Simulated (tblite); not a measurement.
## Run report: C$_{3}$H$_{9}$BFSi, frequency calculation

System: C$_{3}$H$_{9}$BFSi, multiplicity 2.
Method: GFN2-xTB harmonic vibrations, gas phase (tblite 0.8.0).

It belongs to a series of runs on one base structure; here: H removed from sp3 C.

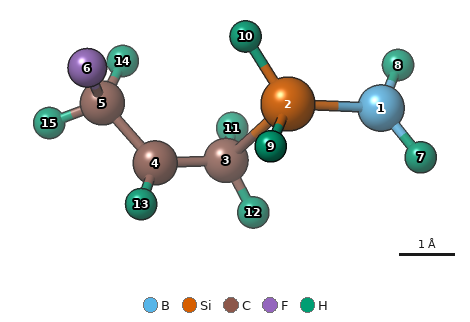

Figure 1. The structure as given in the input (ball-and-stick view, seen at a tilt; atoms are numbered from 1 in the order of the input).

### Input file
```
{"job": {"kind": "ir", "xc": "GFN2-xTB", "basis": "xTB"}, "charge": 0, "multiplicity": 2}
B      2.857843    -0.169929    -0.541681
Si     1.266509     0.503206     0.291999
C     -0.113110    -0.879886    -0.469664
C     -1.347798    -0.515574     0.091577
C     -2.217223     0.521083    -0.503373
F     -2.297937     1.653612     0.304663
H      3.505234    -1.005424    -0.032327
H      3.159071     0.143202    -1.632025
H      1.005118     0.375334     1.735111
H      0.634829     1.772678    -0.095982
H     -0.037031    -0.751411    -1.542373
H      0.278947    -1.833944    -0.143905
H     -1.602018    -0.842576     1.087002
H     -1.841911     0.863519    -1.472722
H     -3.254936     0.174100    -0.603866
```

The first line tells a small driver script what to run in tblite; the rest is the geometry in Å.

Command:
```bash
OMP_NUM_THREADS=1 python <driver script> task.json out
```

### What the program printed
```
mode    cm-1     km/mol
  1      35.1      0.62
  2      48.4      1.63
  3     110.5      1.39
  4     117.3      3.92
  5     191.3      0.51
  6     211.5      4.52
  7     314.2     30.37
  8     371.0      8.56
  9     394.9     45.10
 10     429.3     13.15
 11     563.8      3.69
 12     638.2      9.92
 13     667.5    131.69
 14     696.4     22.46
 15     720.5     18.96
 16     760.0      9.05
 17     817.1     24.74
 18     832.3    167.74
 19     915.0     74.79
 20     933.0     58.32
 21    1002.7      5.02
 22    1027.0     68.87
 23    1153.9      7.48
 24    1188.5     37.22
 25    1208.4     35.27
 26    1235.1      6.04
 27    1296.6      8.40
 28    1373.8     33.88
 29    1431.8      5.14
 30    1482.2     16.54
 31    2194.0    436.59
 32    2222.9    177.71
 33    2604.1    141.26
 34    2628.3    125.60
 35    2888.6     38.75
 36    2950.3     29.61
 37    3037.7     14.76
 38    3058.0     23.25
 39    3104.3     31.53
```

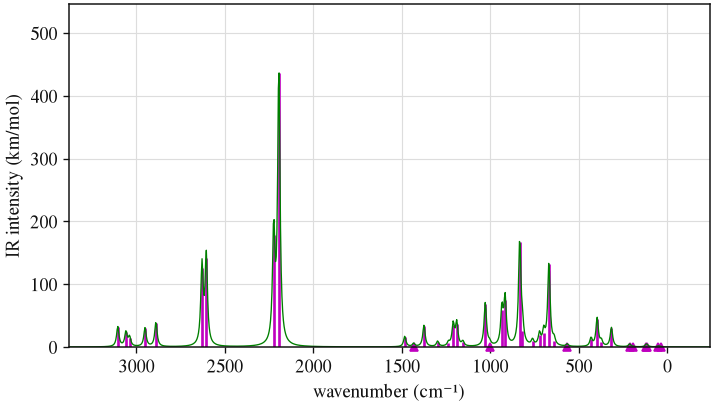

Figure 2. Harmonic infrared spectrum, unscaled: sticks (degenerate modes added up, dark ones marked on the axis) with a Lorentzian envelope of 16 cm⁻¹ full width, scaled to the tallest stick. 39 modes from 35 to 3104 cm⁻¹, none imaginary. The strongest line is at 2194 cm⁻¹ (437 km/mol).

### Results in brief

| quantity | value |
| --- | --- |
| outcome | converged |
| total energy | −506.3431 eV |
| zero-point energy | 66.9830 kcal/mol |
| hardware | 1 CPU thread, shared host |
| peak memory | 0.18 GiB |

The GFN2-xTB harmonic vibrations run behind this (15 atoms in its input) took 0.48 s of wall time on one thread of AMD EPYC 7B13. The machine was shared with other jobs.
